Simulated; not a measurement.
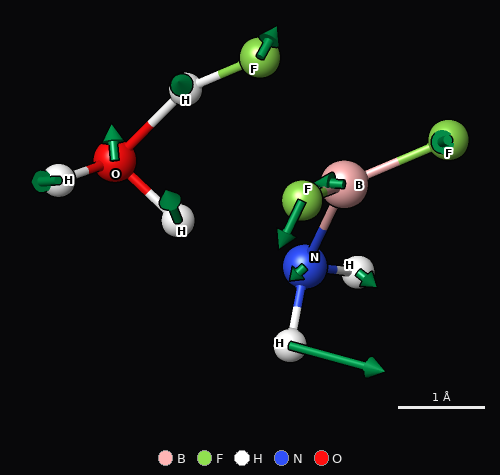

A constrained relaxation of BNH5OF3. The starting structure is drawn; green arrows show the displacements, magnified 20 times. The two geometries are superimposed by the best rigid fit.

Style: ball-and-stick. Shown at a tilt.

The reaction that was planned forms B1–N6, H5–O8, F2–H7 and breaks B1–F2, H5–N6, H7–O8 (atoms numbered from 1 in input order).

Level of theory: RKS PBE0-D4/def2-SVP. (held fixed: the distance between atoms 1 (B) and 6 (N), the distance between atoms 5 (H) and 8 (O), the distance between atoms 2 (F) and 7 (H), the distance between atoms 1 (B) and 2 (F), the distance between atoms 5 (H) and 6 (N), the distance between atoms 7 (H) and 8 (O), counting from 1; force threshold 0.04 eV/Å; at most 150 steps)

**Atoms of which element are displaced furthest, and by how much?**

Hydrogen: up to 0.067 Å, against 0.033 Å for fluorine.

**Describe the change and its energy.**

An H atom moves most after the best rigid fit: 0.067 Å. By element the largest moves are H 0.067 Å, F 0.033 Å, O 0.023 Å, B 0.020 Å, N 0.013 Å. Among the contacts that change: B–F 1.328 → 1.339 Å, H–N 1.009 → 1.019 Å. Among the angles between lasting bonds that change: B–N–H 113.3° → 111.1°. Over 3 geometry steps the energy falls by 2.92 kJ/mol. Largest force component left free by the constraints: 0.4 eV/Å at the start, 0.035 eV/Å at the end. Cost: 4.5 s on 8 threads of Arm Neoverse V2, with other jobs on the host.
